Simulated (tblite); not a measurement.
## Run report: TiBH$_{5}$O$_{6}$, geometry relaxation (part 1 of 2)

The run: geometry relaxation of TiBH$_{5}$O$_{6}$, SMILES OB(O)[O][Ti]([OH])([OH])[OH]. Method and program: GFN2-xTB geometry optimisation, gas phase (tblite 0.8.0).

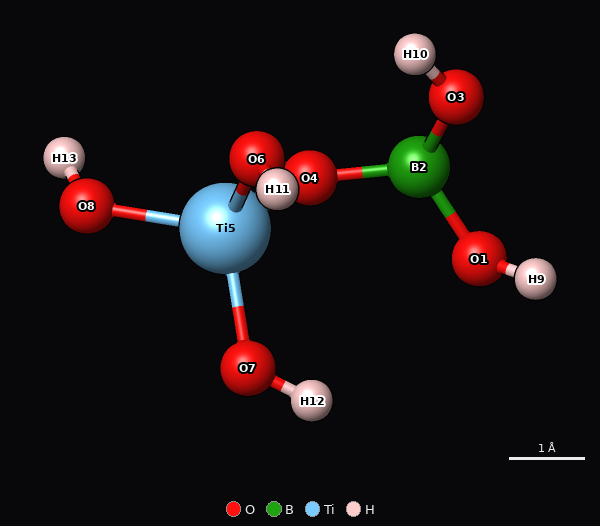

Figure 1. The starting structure (ball-and-stick view, seen at a tilt; atoms are numbered from 1 in the order of the input). Sticks mark near contacts.

**Input**
```
{"job": {"kind": "relax", "xc": "GFN2-xTB", "basis": "xTB"}, "charge": 0, "multiplicity": 1}
O      1.174744    -0.942641    -2.696410
B      0.655015     0.215565    -1.909702
O      1.267890     1.544122    -2.254177
O      0.412181    -0.007393    -0.463663
Ti     1.761212    -0.059409     0.929861
O      2.889542     1.522489     0.762810
O      2.837998    -1.645917     0.736099
O      0.912675    -0.061943     2.676945
H      1.897420    -0.924602    -3.342079
H      1.418827     2.280178    -1.628288
H      3.849387     1.520670     0.649943
H      3.153870    -2.010662    -0.098075
H     -0.009757     0.223861     2.839995
```

The first line tells a small driver script what to run in tblite; the rest is the geometry in Å.

Machine: 1 CPU thread, shared host.

Command:
```bash
OMP_NUM_THREADS=1 python <driver script> task.json out
```

**The program's output**
```
step      E/eV     max force
  0    -816.04148    4.537
  1    -816.71953    3.444
  2    -817.66130    2.177
  3    -818.03599    2.552
  4    -818.32516    1.265
  5    -818.41770    0.950
  6    -818.47238    0.616
  7    -818.51446    0.549
  8    -818.53753    0.408
  9    -818.56283    0.475
 10    -818.58475    0.522
 11    -818.61601    0.544
 12    -818.63891    0.380
 13    -818.64665    0.204
 14    -818.64985    0.158
 15    -818.65297    0.228
 16    -818.65606    0.228
 17    -818.65926    0.224
 18    -818.66238    0.198
 19    -818.66427    0.131
 20    -818.66542    0.103
 21    -818.66673    0.104
 22    -818.66823    0.155
 23    -818.67006    0.180
 24    -818.67239    0.171
 25    -818.67549    0.206
 26    -818.67922    0.280
 27    -818.68348    0.300
 28    -818.68729    0.180
 29    -818.68774    0.306
 30    -818.68972    0.101
 31    -818.69048    0.068
 32    -818.69220    0.095
 33    -818.69305    0.102
 34    -818.69472    0.103
 35    -818.69696    0.109
 36    -818.69949    0.147
 37    -818.70158    0.126
 38    -818.70332    0.149
 39    -818.70444    0.102
 40    -818.70537    0.085
 41    -818.70659    0.107
 42    -818.70921    0.156
 43    -818.71122    0.144
 44    -818.71331    0.135
 45    -818.71495    0.107
 46    -818.71711    0.204
 47    -818.71923    0.236
 48    -818.72122    0.185
 49    -818.72240    0.110
 50    -818.72341    0.123
 51    -818.72435    0.116
 52    -818.72567    0.146
 53    -818.72713    0.114
 54    -818.72772    0.058
 55    -818.72804    0.045
 56    -818.72834    0.057
 57    -818.72892    0.085
 58    -818.72965    0.102
 59    -818.73044    0.094
 60    -818.73097    0.073
 61    -818.73127    0.053
 62    -818.73152    0.051
 63    -818.73180    0.067
 64    -818.73221    0.087
 65    -818.73291    0.122
 66    -818.73414    0.126
 67    -818.73631    0.187
 68    -818.73818    0.185
 69    -818.73967    0.286
 70    -818.74079    0.239
 71    -818.74197    0.123
 72    -818.74281    0.094
 73    -818.74383    0.117
 74    -818.74557    0.127
 75    -818.74814    0.139
 76    -818.75124    0.162
 77    -818.75446    0.130
 78    -818.75673    0.279
 79    -818.75960    0.130
 80    -818.76214    0.236
 81    -818.76556    0.244
 82    -818.76952    0.397
 83    -818.77250    0.222
 84    -818.76908    0.689
 85    -818.77538    0.371
 86    -818.77705    0.375
 87    -818.78245    0.145
 88    -818.78396    0.428
 89    -818.78717    0.217
 90    -818.79096    0.139
 91    -818.79694    0.247
 92    -818.80076    0.184
 93    -818.80442    0.174
 94    -818.80442    0.238
 95    -818.80495    0.326
 96    -818.80844    0.148
 97    -818.80977    0.097
 98    -818.81114    0.127
 99    -818.81402    0.165
100    -818.81895    0.206
101    -818.82375    0.149
102    -818.82757    0.177
103    -818.83114    0.206
104    -818.83308    0.159
105    -818.83610    0.116
106    -818.83948    0.136
107    -818.84293    0.230
108    -818.84583    0.197
109    -818.84898    0.150
110    -818.85264    0.157
111    -818.85508    0.210
112    -818.85757    0.176
113    -818.85954    0.141
114    -818.86086    0.137
115    -818.86203    0.090
116    -818.86299    0.094
117    -818.86373    0.062
118    -818.86429    0.082
119    -818.86472    0.055
120    -818.86514    0.057
121    -818.86551    0.060
122    -818.86589    0.069
123    -818.86641    0.074
124    -818.86725    0.081
125    -818.86826    0.090
126    -818.86911    0.086
127    -818.86960    0.064
128    -818.86999    0.066
129    -818.87063    0.104
130    -818.87178    0.151
131    -818.87303    0.160
132    -818.87491    0.091
133    -818.87547    0.092
134    -818.87578    0.036
135    -818.87592    0.050
136    -818.87613    0.084
137    -818.87639    0.067
138    -818.87678    0.081
139    -818.87748    0.070
140    -818.87798    0.091
141    -818.87832    0.066
142    -818.87862    0.066
143    -818.87890    0.054
144    -818.87926    0.057
145    -818.87969    0.081
146    -818.88034    0.110
147    -818.88113    0.115
148    -818.88231    0.217
149    -818.88397    0.241
150    -818.88668    0.452
151    -818.88981    0.207
152    -818.89411    0.589
153    -818.90017    0.356
154    -818.90471    0.417
155    -818.90939    0.206
156    -818.90615    0.658
157    -818.91526    0.238
158    -818.91455    0.394
159    -818.92138    0.222
160    -818.92296    0.268
161    -818.92767    0.155
162    -818.93299    0.278
163    -818.93741    0.244
164    -818.93888    0.268
165    -818.94067    0.183
166    -818.94205    0.149
167    -818.94377    0.125
168    -818.94564    0.122
169    -818.94761    0.144
170    -818.94936    0.131
171    -818.95251    0.138
172    -818.95546    0.213
173    -818.95740    0.271
174    -818.96019    0.173
175    -818.96253    0.139
176    -818.96106    0.897
177    -818.96499    0.466
178    -818.97067    0.100
179    -818.97361    0.237
180    -818.97571    0.493
181    -818.97918    0.291
182    -818.98487    0.179
183    -818.98542    0.342
184    -818.98805    0.107
185    -818.98921    0.133
186    -818.99136    0.226
187    -818.99432    0.236
188    -818.99705    0.172
189    -819.00080    0.198
190    -819.00485    0.252
191    -819.00812    0.133
192    -819.00246    0.678
193    -819.01088    0.227
194    -819.01166    0.175
195    -819.01299    0.112
196    -819.01391    0.123
197    -819.01446    0.089
198    -819.01513    0.086
199    -819.01568    0.084
200    -819.01660    0.148
201    -819.01660    0.148
202    -819.02318    0.775
203    -819.03230    0.461
204    -819.03582    0.262
205    -819.04307    0.197
206    -819.04457    0.756
207    -819.05119    0.204
208    -819.05613    0.207
209    -819.05806    0.412
210    -819.05217    0.560
211    -819.06175    0.104
212    -819.06383    0.301
213    -819.06297    0.416
214    -819.06591    0.156
215    -819.06484    0.533
216    -819.06660    0.201
217    -819.06823    0.329
218    -819.06787    0.238
219    -819.06925    0.226
220    -819.07054    0.165
221    -819.07161    0.098
222    -819.07211    0.113
223    -819.07293    0.091
224    -819.07383    0.092
225    -819.07427    0.072
226    -819.07456    0.110
227    -819.07460    0.129
228    -819.07476    0.056
229    -819.07492    0.048
230    -819.07493    0.049
231    -819.07500    0.025
232    -819.07500    0.046
233    -819.07504    0.014
234    -819.07504    0.017
235    -819.07505    0.009
236    -819.07505    0.007
```

**Trajectory as extended XYZ (Å, eV, eV/Å), 17 of the 28 frames kept, from step=0 to step=236**
```
13
Properties=species:S:1:pos:R:3:forces:R:3 step=0 energy=-816.04148
O     1.1747   -0.9426   -2.6964   -1.4060   1.7200   1.6130
B     0.6550    0.2156   -1.9097    4.0890   0.0860   1.9630
O     1.2679    1.5441   -2.2542   -1.1160  -2.0600   0.2110
O     0.4122   -0.0074   -0.4637    1.2720   0.4390  -2.2450
Ti    1.7612   -0.0594    0.9299   -0.1210  -0.1260  -0.2280
O     2.8895    1.5225    0.7628   -1.0430  -1.6210   0.0380
O     2.8380   -1.6459    0.7361   -0.9270   1.7590   0.1870
O     0.9127   -0.0619    2.6769    0.2290   0.2570  -1.7020
H     1.8974   -0.9246   -3.3421   -0.7300   0.8210   0.3810
H     1.4188    2.2802   -1.6283   -0.5930  -1.0370  -0.1120
H     3.8494    1.5207    0.6499   -0.1720  -0.0830   0.0810
H     3.1539   -2.0107   -0.0981   -0.1330   0.0460   0.0020
H    -0.0098    0.2239    2.8400    0.6520  -0.2000  -0.1890
13
Properties=species:S:1:pos:R:3:forces:R:3 step=18 energy=-818.66238
O     1.2911   -0.9239   -2.4550    0.0390  -0.0380  -0.0730
B     1.0623    0.1901   -1.6946    0.0030  -0.0210  -0.0370
O     1.3837    1.4082   -2.2372   -0.0040   0.0550   0.0420
O     0.5757    0.0616   -0.4479    0.0560  -0.0110  -0.0410
Ti    1.7423   -0.0484    0.8371   -0.0560  -0.0080  -0.1050
O     2.7587    1.3557    0.6433    0.0220   0.0460  -0.0200
O     2.7846   -1.4139    0.6862    0.0500   0.0000  -0.0450
O     0.9285   -0.0279    2.3464    0.0130   0.0210   0.0450
H     1.5819   -0.7274   -3.3515   -0.0290   0.0040   0.1960
H     1.2533    2.1425   -1.6328    0.0020  -0.0260   0.0010
H     3.7131    1.4374    0.7463   -0.0490  -0.0240   0.0450
H     3.0303   -1.9884   -0.0445   -0.0710   0.0030  -0.0050
H     0.1156    0.1887    2.8075    0.0230  -0.0010  -0.0030
13
Properties=species:S:1:pos:R:3:forces:R:3 step=27 energy=-818.68348
O     1.3140   -0.9416   -2.4236    0.1300   0.0350  -0.2680
B     1.0599    0.1870   -1.6985   -0.0330  -0.0790   0.0910
O     1.3777    1.4110   -2.2264   -0.0060  -0.0180   0.0930
O     0.5473    0.0338   -0.4634    0.0060   0.1440   0.1120
Ti    1.7335   -0.0323    0.8013   -0.0180   0.0130  -0.0680
O     2.7266    1.3942    0.5992    0.1220   0.0290   0.0260
O     2.8390   -1.3495    0.6122   -0.0240  -0.0940  -0.0900
O     0.9956    0.0031    2.3549   -0.0040  -0.0240  -0.0430
H     1.6477   -0.7575   -3.3078   -0.0390  -0.0400   0.1510
H     1.2602    2.1339   -1.6033   -0.0030  -0.0660  -0.0560
H     3.6609    1.3942    0.8481   -0.1310   0.0250  -0.0100
H     2.8944   -2.0103   -0.0876   -0.0400   0.0790   0.0690
H     0.1643    0.1884    2.7982    0.0400  -0.0030  -0.0060
13
Properties=species:S:1:pos:R:3:forces:R:3 step=45 energy=-818.71495
O     1.3685   -0.9887   -2.3367    0.0160   0.0820   0.0540
B     1.0481    0.1578   -1.6559   -0.0100   0.0740  -0.0170
O     1.4369    1.3584   -2.1924    0.0180   0.0360  -0.0520
O     0.4343    0.0938   -0.4608    0.0460  -0.0620   0.0260
Ti    1.7247   -0.0043    0.7068    0.0590   0.0320   0.0780
O     2.7223    1.4247    0.5846    0.0140   0.0420  -0.0360
O     2.7888   -1.3385    0.4324   -0.0420  -0.0820  -0.0550
O     1.1086   -0.0532    2.3092   -0.0230  -0.0460  -0.0140
H     1.8047   -0.7985   -3.1714   -0.0250  -0.0470   0.0470
H     1.2400    2.1117   -1.6290    0.0170  -0.0420  -0.0320
H     3.5771    1.5526    1.0141   -0.0980  -0.0280  -0.0180
H     2.6453   -2.0496   -0.2011    0.0100   0.0400   0.0190
H     0.3216    0.1880    2.8034    0.0170   0.0010   0.0000
13
Properties=species:S:1:pos:R:3:forces:R:3 step=63 energy=-818.73180
O     1.4164   -0.9865   -2.2198   -0.0170  -0.0010  -0.0280
B     1.0572    0.2051   -1.6386    0.0090  -0.0020  -0.0100
O     1.4316    1.3659   -2.2585    0.0050   0.0010   0.0030
O     0.4326    0.1808   -0.4483   -0.0050   0.0060   0.0010
Ti    1.7297   -0.0348    0.6969    0.0140  -0.0270   0.0400
O     2.6993    1.4093    0.5705   -0.0250   0.0110  -0.0240
O     2.7450   -1.3982    0.3892   -0.0050   0.0090  -0.0020
O     1.1353   -0.1599    2.3044   -0.0090   0.0050  -0.0220
H     1.8396   -0.8694   -3.0741    0.0050  -0.0080   0.0280
H     1.2651    2.1465   -1.7264   -0.0330   0.0130  -0.0320
H     3.4817    1.6575    1.0726    0.0420  -0.0180   0.0480
H     2.5754   -2.0541   -0.2932    0.0140   0.0030  -0.0100
H     0.4120    0.1922    2.8287    0.0050   0.0090   0.0090
13
Properties=species:S:1:pos:R:3:forces:R:3 step=72 energy=-818.74281
O     1.4260   -0.9781   -2.1370    0.0530   0.0120   0.0110
B     1.0425    0.2530   -1.6434    0.0030  -0.0040  -0.0270
O     1.3892    1.3490   -2.3810   -0.0410   0.0240  -0.0240
O     0.4334    0.2893   -0.4503    0.0230   0.0250  -0.0170
Ti    1.7113   -0.0630    0.6933   -0.0260   0.0110   0.0240
O     2.7125    1.3668    0.6372    0.0710   0.0180   0.0590
O     2.7461   -1.4160    0.4091   -0.0220   0.0220  -0.0260
O     1.1208   -0.2311    2.2974   -0.0580   0.0370   0.0200
H     1.8534   -0.9020   -2.9942   -0.0050  -0.0400  -0.0020
H     1.1795    2.1939   -1.9809   -0.0360  -0.0330   0.0490
H     3.4474    1.5289    1.2415   -0.0050  -0.0110  -0.0190
H     2.6443   -1.9716   -0.3682    0.0200  -0.0550  -0.0350
H     0.5146    0.2353    2.8799    0.0230  -0.0050  -0.0140
```

Cost: the GFN2-xTB geometry optimisation behind this (13 atoms in its input) took 2.5 s of wall time on one thread of Arm Neoverse V2. The machine was shared, so the time is rough.
